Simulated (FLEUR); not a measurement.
# Magnetic state of Ag/2 ML Fe on Ag(111), hcp site, 3 substrate layers from several starts

Does Ag/2 ML Fe on Ag(111), hcp site, 3 substrate layers prefer parallel or opposed moments?

Program: FLEUR MaX-R8.1. Level of theory: PBE; all-electron FLAPW film, Dirac cores, scalar-relativistic bands. Results are calculated unless marked as measured.

### Step 1. The structure

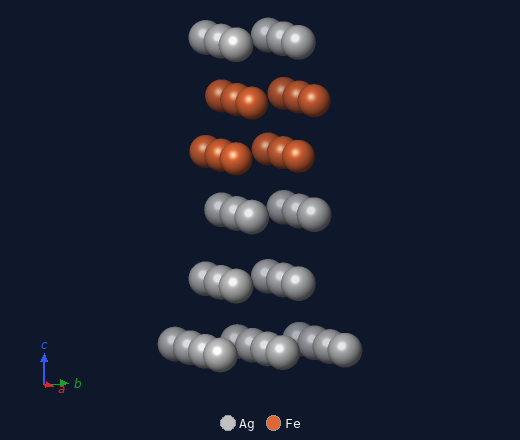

The starting structure, seen from the side, with the c axis up (silver light grey, iron orange). 3×2×1 cells are drawn. Some periodic images of atoms are drawn too.

The cell holds 6 atoms: 4 Ag and 2 Fe. Its edges and angles: a = 2.889 Å, b = 2.889 Å, c = 24.864 Å, α = 90.0°, β = 90.0°, γ = 120.0°. Pseudomorphic film on a typed substrate lattice, hard-sphere layer spacings, unrelaxed. Vacuum lies along c.

Coordinates:

```xyz
6
Lattice="2.8889 0.0000 0.0000 -1.4444 2.5018 0.0000 0.0000 0.0000 24.8643" Properties=species:S:1:pos:R:3
Ag    0.0000    0.0000    7.0000
Ag    1.4444    0.8339    9.3588
Ag    0.0000    1.6679   11.7175
Fe    1.4444    0.8339   13.8464
Fe    0.0000    1.6679   15.7355
Ag    1.4444    0.8339   17.8643
```

### Step 2. Order 1, typed as ferro ++

The parallel start comes first: it shows whether parallel moments hold.

inpgen writes inp.xml from crystal.txt; cutoffs, mixing, functional, smearing and local orbitals are then set in the file. The k list default-1 (kpts.xml, not shown) is a Γ-centred 12×12×1 mesh; where the ranks do not divide the number of points, some are split in two of half the weight.

inp.xml reads:

```
<?xml version="1.0" encoding="UTF-8" standalone="no"?>
<fleurInput fleurInputVersion="0.39">
   <comment>
      FeAg2
   </comment>
   <calculationSetup>
      <cutoffs Kmax="3.63" Gmax="10.9" GmaxXC="10.9" numbands="0"/>
      <scfLoop itmax="120" minDistance="0.00002" maxIterBroyd="15" imix="Anderson" alpha="0.03" precondParam="0.0" spinf="2.0" sdNocoIR="T"/>
      <coreElectrons ctail="T" frcor="F" kcrel="0" coretail_lmax="0"/>
      <xcFunctional name="pbe" relativisticCorrections="F"/>
      <magnetism jspins="2"/>
      <soc l_soc="F" theta="0.0" phi="0.0" spav="F"/>
      <expertModes spex="0" secvar="F"/>
      <geometryOptimization l_f="F" forcealpha="1.0" forcemix="BFGS" epsdisp="0.00001" epsforce="0.00001"/>
      <ldaU l_linMix="F" mixParam="0.05" spinf="1.0"/>
   </calculationSetup>
   <cell>
      <bzIntegration valenceElectrons="100.0" mode="hist" fermiSmearingEnergy="0.00293995">
         <kPointListSelection listName="default-1"/>
         <xi:include xmlns:xi="http://www.w3.org/2001/XInclude" href="kpts.xml"> </xi:include>
      </bzIntegration>
      <xi:include xmlns:xi="http://www.w3.org/2001/XInclude" href="sym.xml"> </xi:include>
      <filmLattice scale="1.0" dVac="26.51" dTilda="29.01">
         <bravaisMatrixFilm>
            <row-1>    5.4592016751835271    -0.0000005234163420</row-1>
            <row-2>   -2.7296003842937093     4.7278075968099076</row-2>
         </bravaisMatrixFilm>
         <vacuumEnergyParameters vacuum="1" spinUp="-.25" spinDown="-.25"/>
         <vacuumEnergyParameters vacuum="2" spinUp="-.25" spinDown="-.25"/>
      </filmLattice>
   </cell>
   <atomSpecies>
      <species name="Silver (Ag)" element="Ag" atomicNumber="47">
         <mtSphere radius="2.59" gridPoints="857" logIncrement="0.015"/>
         <atomicCutoffs lmax="10" lnonsphr="8"/>
         <electronConfig flipSpins="F">
            <coreConfig>(1s1/2) (2s1/2) (2p1/2) (2p3/2) (3s1/2) (3p1/2) (3p3/2) (4s1/2) (3d3/2) (3d5/2)</coreConfig>
            <valenceConfig>(4p1/2) (4p3/2) (5s1/2) (4d3/2) (4d5/2)</valenceConfig>
            <stateOccupation state="(5s1/2)" spinUp="0.500000" spinDown="0.500000"/>
         </electronConfig>
         <energyParameters s="5" p="5" d="4" f="4"/>
         <lo type="SCLO" l="1" n="4" eDeriv="0"/>
      </species>
      <species name="Iron (Fe) 2.801" element="Fe" atomicNumber="26">
         <mtSphere radius="2.26" gridPoints="747" logIncrement="0.016"/>
         <atomicCutoffs lmax="8" lnonsphr="6"/>
         <electronConfig flipSpins="F">
            <coreConfig>(1s1/2) (2s1/2) (2p1/2) (2p3/2)</coreConfig>
            <valenceConfig>(3s1/2) (3p1/2) (3p3/2) (4s1/2) (3d3/2) (3d5/2)</valenceConfig>
            <stateOccupation state="(3d3/2)" spinUp="1.4005" spinDown="0.9995"/>
            <stateOccupation state="(3d5/2)" spinUp="3.0" spinDown="0.6"/>
         </electronConfig>
         <energyParameters s="4" p="4" d="3" f="4"/>
         <lo type="SCLO" l="0" n="3" eDeriv="0"/>
         <lo type="SCLO" l="1" n="3" eDeriv="0"/>
      </species>
   </atomSpecies>
   <atomGroups>
      <atomGroup species="Silver (Ag)">
         <filmPos label="                   1">.0000000000 .0000000000 -10.2652973733</filmPos>
         <force calculate="T" relaxXYZ="TTT"/>
      </atomGroup>
      <atomGroup species="Silver (Ag)">
         <filmPos label="                   2">-1.000/3.000 1.000/3.000 -5.8078958055</filmPos>
         <force calculate="T" relaxXYZ="TTT"/>
      </atomGroup>
      <atomGroup species="Silver (Ag)">
         <filmPos label="                   3">1.000/3.000 -1.000/3.000 -1.3504942377</filmPos>
         <force calculate="T" relaxXYZ="TTT"/>
      </atomGroup>
      <atomGroup species="Iron (Fe) 2.801">
         <filmPos label="                   4">-1.000/3.000 1.000/3.000 2.6725144824</filmPos>
         <force calculate="T" relaxXYZ="TTT"/>
      </atomGroup>
      <atomGroup species="Iron (Fe) 2.801">
         <filmPos label="                   5">1.000/3.000 -1.000/3.000 6.2423356399</filmPos>
         <force calculate="T" relaxXYZ="TTT"/>
      </atomGroup>
      <atomGroup species="Silver (Ag)">
         <filmPos label="                   6">-1.000/3.000 1.000/3.000 10.2652973733</filmPos>
         <force calculate="T" relaxXYZ="TTT"/>
      </atomGroup>
   </atomGroups>
   <output dos="F" band="F" slice="F">
      <bandDOS minEnergy="-.5*Htr" maxEnergy="0.5*Htr" sigma="0.015" storeEVData="T"/>
      <plotting iplot="0" polar="F">
         <plot TwoD="T" vec1="  1.0  0.0  0.0" vec2="  0.0  1.0  0.0" vec3="  0.0  0.0  1.0" zero="  0.0  0.0 -0.5" file="plot"/>
      </plotting>
      <moessbauerParams electricFieldGradient="F" isomerShift="F" coreHyperfine="F" valenceHyperfine="F"/>
   </output>
</fleurInput>
```

crystal.txt reads:

```
FeAg2
&input film=T cartesian=F /
2.88888511627  -0.00000027698  0.00000000000
-1.44444231826  2.50184803780  0.00000000000
0.00000000000  0.00000000000  1.00000000000
1.8897261246
1.0 1.0 1.0

6
47 0.00000000000  0.00000000000  -10.26529737325
47 0.66666666667  0.33333333333  -5.80789580548
47 0.33333333333  0.66666666667  -1.35049423771
26 0.66666666667  0.33333333333  2.67251448238 : 2.801
26 0.33333333333  0.66666666667  6.24233563993 : 2.801
47 0.66666666667  0.33333333333  10.26529737325

&kpt div1=12 div2=12 div3=1 gamma=T /
```

Run with:

```console
$ OMP_NUM_THREADS=1 inpgen -f crystal.txt > inpgen.log  # inp.xml is then edited as shown
$ OMP_NUM_THREADS=1 mpirun -n 4 fleur_MPI > fleur.log
```

Log:

```text
Welcome to FLEUR        (www.flapw.de)
      MaX-Release 8.1          (www.max-centre.eu)

 ========== k-point set info ==========
 Selected k-point list: default-1
 k-point list type: mesh
 0 x 0 x 0
 Number of k points: 20

 ------------Calculation Setup---------------------------
 Number of MPI-tasks      :            4
 Number of PE/node        :            4
 Number of OMP-threads    :            1
 k-points in parallel     :            4
 pe's per k-point         :            1
 No of k-point loops      :            5
 Eigenvalue solver        :       lapack
 Number of basis functions:          655
 Approximate size of matrices (H+S) per k-point:         0.013 GB
 --------------------------------------------------------
 Iteration:     1   Distance:      62.75794877 me/bohr^3
 Iteration:     2   Distance:     112.83678086 me/bohr^3
 Iteration:     3   Distance:      70.22135362 me/bohr^3
 Iteration:     4   Distance:      50.03852275 me/bohr^3
 Iteration:     5   Distance:      26.99369868 me/bohr^3
 Iteration:     6   Distance:      16.07622568 me/bohr^3
 Iteration:     7   Distance:      19.80255059 me/bohr^3
 Iteration:     8   Distance:      14.33023044 me/bohr^3
 Iteration:     9   Distance:       8.10050880 me/bohr^3
 Iteration:    10   Distance:       7.46225494 me/bohr^3
[... 34 iterations left out ...]
 Iteration:    45   Distance:       0.00070877 me/bohr^3
 Iteration:    46   Distance:       0.00052419 me/bohr^3
 Iteration:    47   Distance:       0.00082767 me/bohr^3
 Iteration:    48   Distance:       0.00036755 me/bohr^3
 Iteration:    49   Distance:       0.00013872 me/bohr^3
 Iteration:    50   Distance:       0.00019077 me/bohr^3
 Iteration:    51   Distance:       0.00008481 me/bohr^3
 Iteration:    52   Distance:       0.00008312 me/bohr^3
 Iteration:    53   Distance:       0.00004148 me/bohr^3
 Iteration:    54   Distance:       0.00001306 me/bohr^3

 ********************************************************************
 Run finished successfully
 Stop message:
   all done
 ********************************************************************

--- out.xml (last complete iteration) ---
<iteration numberForCurrentRun="   54" overallNumber="   54">
         [... left out ...]
         <bandgap value="0.0160427462" units="eV"/>
         <sumValenceSingleParticleEnergies value="-108.7379131740" units="Htr"/>
         <FermiEnergy value="-0.1537602535" units="Htr"/>
         <valenceDensity>
            <mtCharges spin="1">
               <mtCharge atomType="1" total="7.9573457" s="0.2228956" p="3.1147260" d="4.6067247" f="0.0095730"/>
               <mtCharge atomType="2" total="7.9934457" s="0.2198632" p="3.1525367" d="4.6033709" f="0.0131210"/>
               <mtCharge atomType="3" total="8.0288696" s="0.2305367" p="3.1723234" d="4.6052400" f="0.0152961"/>
               <mtCharge atomType="4" total="8.7002670" s="1.1632370" p="3.1141797" d="4.4137798" f="0.0069963"/>
               <mtCharge atomType="5" total="8.6992650" s="1.1620992" p="3.1119263" d="4.4161168" f="0.0070388"/>
               <mtCharge atomType="6" total="7.9921561" s="0.2336063" p="3.1318418" d="4.6104576" f="0.0118984"/>
            </mtCharges>
            <mtCharges spin="2">
               <mtCharge atomType="1" total="7.9586185" s="0.2238333" p="3.1137752" d="4.6080382" f="0.0095487"/>
               <mtCharge atomType="2" total="7.9959601" s="0.2230641" p="3.1505906" d="4.6046762" f="0.0130936"/>
               <mtCharge atomType="3" total="8.0194343" s="0.2466024" p="3.1836179" d="4.5712330" f="0.0135500"/>
               <mtCharge atomType="4" total="5.8805299" s="1.1618846" p="3.1293961" d="1.5819434" f="0.0058856"/>
               <mtCharge atomType="5" total="5.8822481" s="1.1620052" p="3.1269497" d="1.5860129" f="0.0058546"/>
               <mtCharge atomType="6" total="7.9855101" s="0.2525244" p="3.1354242" d="4.5843510" f="0.0099327"/>
            </mtCharges>
            <spinDependentCharge spin="1" total="52.8032235" interstitial="3.3508754" mtSpheres="49.3713491" vacuum1="0.0419108" vacuum2="0.0390881"/>
            <spinDependentCharge spin="2" total="47.1967767" interstitial="3.3997194" mtSpheres="43.7223010" vacuum1="0.0353544" vacuum2="0.0394019"/>
            <totalCharge value="100.0000002418"/>
         </valenceDensity>
         [... left out ...]
         <allElectronCharges>
            <spinDependentCharge spin="1" total="122.8032235" interstitial="3.3517555" mtSpheres="119.3704673" vacuum1="0.0419117" vacuum2="0.0390890"/>
            <spinDependentCharge spin="2" total="117.1967767" interstitial="3.4006016" mtSpheres="113.7214171" vacuum1="0.0353553" vacuum2="0.0394028"/>
            <totalCharge value="240.0000001981"/>
         </allElectronCharges>
         <magneticMomentsInMTSpheres units="muBohr">
            <globalMagMoment atomType="1" vec="0.00000   0.00000  -0.00127"/>
            <localMagMoment atomType="1" vec="0.00000   0.00000  -0.00127"/>
            <globalMagMoment atomType="2" vec="0.00000   0.00000  -0.00251"/>
            <localMagMoment atomType="2" vec="0.00000   0.00000  -0.00251"/>
            <globalMagMoment atomType="3" vec="0.00000   0.00000   0.00944"/>
            <localMagMoment atomType="3" vec="0.00000   0.00000   0.00944"/>
            <globalMagMoment atomType="4" vec="0.00000   0.00000   2.81974"/>
            <localMagMoment atomType="4" vec="0.00000   0.00000   2.81974"/>
            <globalMagMoment atomType="5" vec="0.00000   0.00000   2.81702"/>
            <localMagMoment atomType="5" vec="0.00000   0.00000   2.81702"/>
            <globalMagMoment atomType="6" vec="0.00000   0.00000   0.00665"/>
            <localMagMoment atomType="6" vec="0.00000   0.00000   0.00665"/>
         </magneticMomentsInMTSpheres>
         <moessbauerParams unitsHFF="kG" unitsIS="e/bohr^3" unitsEFG="Htr/bohr^2">
         </moessbauerParams>
         <totalEnergy value="   -23814.7596061944" units="Htr">
            <sumOfEigenvalues value="   -14306.4656901378">
               <coreElectrons value="-14197.7277769638"/>
               <valenceElectrons value="-108.7379131740"/>
            </sumOfEigenvalues>
            <densityCoulombPotentialIntegral value="-38217.5419694387"/>
            <densityEffectivePotentialIntegral value="-39142.7689904956"/>
            <chargeDenXCDenIntegral value="-709.8057034961"/>
            <FockExchangeEnergyValence value="0.0000000000"/>
            <FockExchangeEnergyCore value="0.0000000000"/>
            <atomTypeDependentContributions atomType="1">
               <electronNucleiInteractionDifferentMTs value="6439.4140009950"/>
               <MadelungTerm value="-6.8968036525"/>
            </atomTypeDependentContributions>
            <atomTypeDependentContributions atomType="2">
               <electronNucleiInteractionDifferentMTs value="6440.1229558126"/>
               <MadelungTerm value="-6.0224980342"/>
            </atomTypeDependentContributions>
            <atomTypeDependentContributions atomType="3">
               <electronNucleiInteractionDifferentMTs value="6440.6137387315"/>
               <MadelungTerm value="-5.4549110950"/>
            </atomTypeDependentContributions>
            <atomTypeDependentContributions atomType="4">
               <electronNucleiInteractionDifferentMTs value="1518.1527938482"/>
               <MadelungTerm value="-5.7463137804"/>
            </atomTypeDependentContributions>
            <atomTypeDependentContributions atomType="5">
               <electronNucleiInteractionDifferentMTs value="1518.1767197267"/>
               <MadelungTerm value="-5.7133497748"/>
            </atomTypeDependentContributions>
            <atomTypeDependentContributions atomType="6">
               <electronNucleiInteractionDifferentMTs value="6439.9901781721"/>
               <MadelungTerm value="-6.1819547137"/>
            </atomTypeDependentContributions>
            <tkbTimesEntropy value="0.0040075800"/>
            <freeEnergy value="-23814.7636137744"/>
            <extrapolationTo0K value="-23814.7616099844"/>
         </totalEnergy>
         <densityConvergence units="me/bohr^3">
            <chargeDensity spin="1" distance="0.0000066353"/>
            <chargeDensity spin="2" distance="0.0000093307"/>
            <overallChargeDensity distance="0.0000130628"/>
            <spinDensity distance="0.0000095676"/>
         </densityConvergence>
      </iteration>
```

Elapsed: 5.5 min, on 4 MPI ranks of Arm Neoverse V1, shared host; peak memory 0.59 GiB.

Spin moment in the muffin-tin sphere by atom:

| atom | spin moment in the muffin-tin sphere (μB) |
| --- | --- |
| Ag1 | 0.00 |
| Ag2 | 0.00 |
| Ag3 | 0.01 |
| Fe4 | 2.82 |
| Fe5 | 2.82 |
| Ag6 | 0.01 |

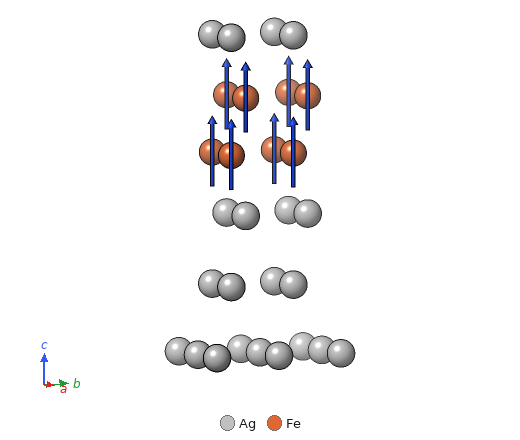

Spin moment in the muffin-tin sphere as arrows, the longest 2.82 μB. Up and down stand for the sign. Arrows give size and sign along the axis of quantisation, drawn up and down the page. 2×2×1 cells are drawn. Some periodic images of atoms are drawn too.

Numbers from this step:

* free energy: -648032.7311 eV
* program's band gap on this mesh (in a metal only a level spacing): 0.01604 eV
* magnetization: 5.606 μB
* final state: ferromagnetic

After 54 cycles the largest moment stands at 2.82 μB.

(Continued in part 2 of 3.)

[Logs and program files are shortened in this print: banners, set-up blocks, solver, clock and traceback lines can be left out without a mark of their own.]

[Logs are printed without paths, hosts, clocks, repeated set-up lines and the standing remarks that a program may print on its own settings, such as how far it seeks lower states.]

[Hosts, paths, dates, database ids (printed as entryN), source tags and the programs' standing remarks are cut or masked in the printed files.]

[Where a cell is said to come from a database of computed structures, the database is the Materials Project.]
